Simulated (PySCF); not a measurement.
NMR shielding calculation, with input and output: C₆H₆Si₃

System: C₆H₆Si₃, SMILES C1#C[SiH2]C#C[SiH2]C#C[SiH2]1.
Method: GIAO KT3/pcSseg-1 NMR shielding, non-relativistic, IEF-PCM methanol (PySCF 2.14.0).

The geometry comes from this level: GFN2-xTB. Figures and captions count atoms from 1; the log counts them from 0 in places.

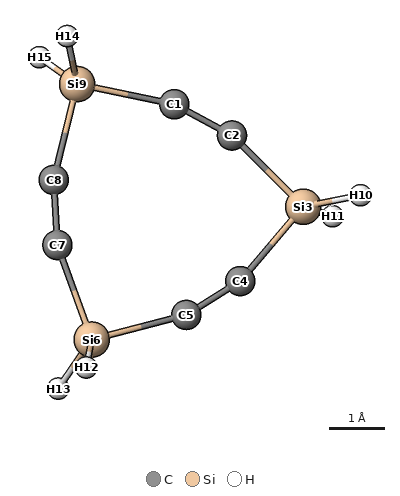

*The structure (ball-and-stick view, seen at a tilt; atoms are numbered from 1 in the order of the input).*

Bond lengths as drawn: C–C 1.21 Å, C–Si 1.85 Å and H–Si 1.47 Å.

### Input file
```
{"job": {"xc": "KT3", "basis": "pcSseg-1", "solvent": "methanol", "kind": "nmr", "pop": true}, "charge": 0, "multiplicity": 1}
C      0.196345    -0.106798    -1.880673
C     -0.542637    -1.047329    -1.675324
Si    -1.249775    -2.640751    -1.044727
C      0.241611    -3.048352    -0.022101
C      1.330557    -3.002351     0.511650
Si     3.021401    -2.463341     1.047212
C      2.980872    -0.900016     0.051766
C      2.629317    -0.004094    -0.687599
Si     1.645041     1.049578    -1.852699
H     -1.471932    -3.614949    -2.118731
H     -2.447341    -2.431278    -0.223736
H      4.068334    -3.385460     0.593650
H      3.091778    -2.203279     2.489282
H      2.284993     1.172667    -3.167062
H      1.305331     2.353257    -1.271863
```

The first line tells a small driver script what to run in PySCF; the rest is the geometry in Å.

Run on 1 CPU thread, shared host.

Command:
```bash
OMP_NUM_THREADS=1 python <driver script> task.json out
```

### Output
```
coarse grid: 15112 points
cycle   1  E = -1111.1293290001  dE =  9.022e-01  |g| = 6.751e-01  |ddm| = 3.993e+00
cycle   2  E = -1110.9967391146  dE =  1.326e-01  |g| = 9.292e-01  |ddm| = 1.879e+00
cycle   3  E = -1111.2573711702  dE = -2.606e-01  |g| = 6.857e-02  |ddm| = 1.349e+00
cycle   4  E = -1111.2588984383  dE = -1.527e-03  |g| = 7.865e-03  |ddm| = 1.317e-01
cycle   5  E = -1111.2589081489  dE = -9.711e-06  |g| = 4.719e-03  |ddm| = 1.267e-02
cycle   6  E = -1111.2589125239  dE = -4.375e-06  |g| = 2.561e-03  |ddm| = 5.242e-03
final grid: 135264 points
cycle   7  E = -1111.3205840376  dE = -1.824e-04  |g| = 2.149e-02  |ddm| = 7.711e-02
cycle   8  E = -1111.3203736851  dE =  2.104e-04  |g| = 3.236e-02  |ddm| = 4.251e-02
cycle   9  E = -1111.3205607378  dE = -1.871e-04  |g| = 1.826e-02  |ddm| = 3.807e-02
cycle  10  E = -1111.3206480947  dE = -8.736e-05  |g| = 2.860e-03  |ddm| = 1.492e-02
cycle  11  E = -1111.3206505857  dE = -2.491e-06  |g| = 1.530e-04  |ddm| = 3.706e-03
cycle  12  E = -1111.3206505905  dE = -4.722e-09  |g| = 9.046e-05  |ddm| = 2.676e-04
cycle  13  E = -1111.3206505923  dE = -1.821e-09  |g| = 3.860e-05  |ddm| = 9.035e-05
cycle  14  E = -1111.3206505927  dE = -4.211e-10  |g| = 2.262e-06  |ddm| = 3.628e-05
```

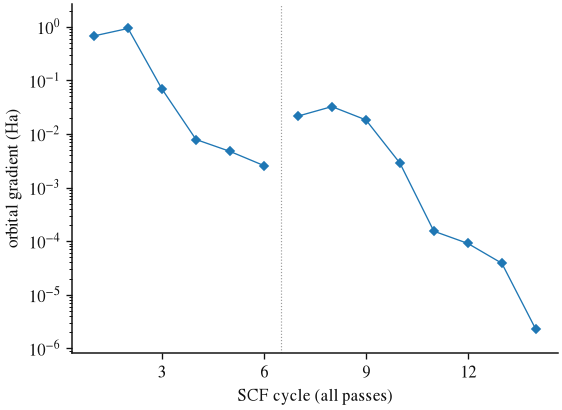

*Convergence of the self-consistent field: orbital gradient against the SCF cycle. The dotted line marks the change from a coarse to the final integration grid.*

The first 6 cycles use a coarse grid, the final grid takes over at cycle 7, and the field converges after 14 cycles in all.

```
converged SCF energy = -1111.3206505927

GIAO shielding tensors (ppm)
atom      isotropic    diamagn.    paramagn.     s11        s22        s33       span
  0 C       89.864     271.661    -181.798    -11.885     37.771    243.705    255.590
  1 C       89.817     272.017    -182.200    -11.948     37.655    243.744    255.691
  2 Si     444.283     886.799    -442.517    434.215    439.184    459.449     25.234
  3 C       89.829     272.878    -183.050    -11.890     37.639    243.738    255.628
  4 C       89.843     273.524    -183.680    -11.924     37.754    243.700    255.624
  5 Si     444.330     886.644    -442.314    434.286    439.261    459.442     25.156
  6 C       89.821     273.397    -183.576    -11.966     37.695    243.735    255.701
  7 C       89.823     272.306    -182.484    -11.972     37.698    243.743    255.714
  8 Si     444.351     886.837    -442.486    434.405    439.198    459.449     25.045
  9 H       26.702      27.463      -0.762     23.142     24.343     32.620      9.478
 10 H       26.701      31.248      -4.547     23.144     24.343     32.616      9.473
 11 H       26.700      26.620       0.080     23.141     24.344     32.617      9.475
 12 H       26.700      30.395      -3.694     23.140     24.343     32.617      9.478
 13 H       26.699      27.750      -1.050     23.140     24.342     32.616      9.476
 14 H       26.698      31.530      -4.831     23.140     24.341     32.614      9.474
```

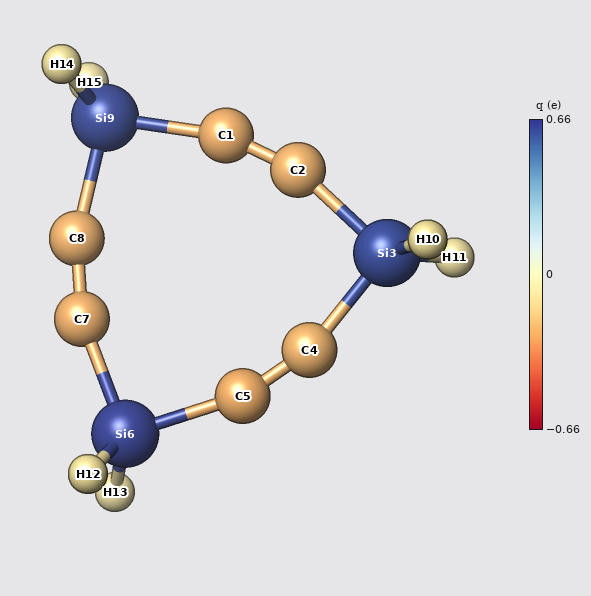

*ESP-fitted charges, as the colour of each atom (ball-and-stick view, seen at a tilt; atoms are numbered from 1 in the order of the input).*

By element: C −0.25 to −0.23, Si +0.61 to +0.63 and H −0.08 to −0.07 e.

### Results in brief

- outcome: converged
- total energy: −1111.320651 hartree
- HOMO: −6.91 eV
- LUMO: −1.73 eV
- dipole moment: 0.00 D
- isotropic shielding, C: 89.8 ppm
- isotropic shielding, Si: 444.3 to 444.4 ppm
- isotropic shielding, H: 26.7 ppm
- wall time: 37 s
- peak memory: 0.89 GiB

Hardware: one thread of Intel Xeon Platinum 8259CL. The machine was shared with other jobs.
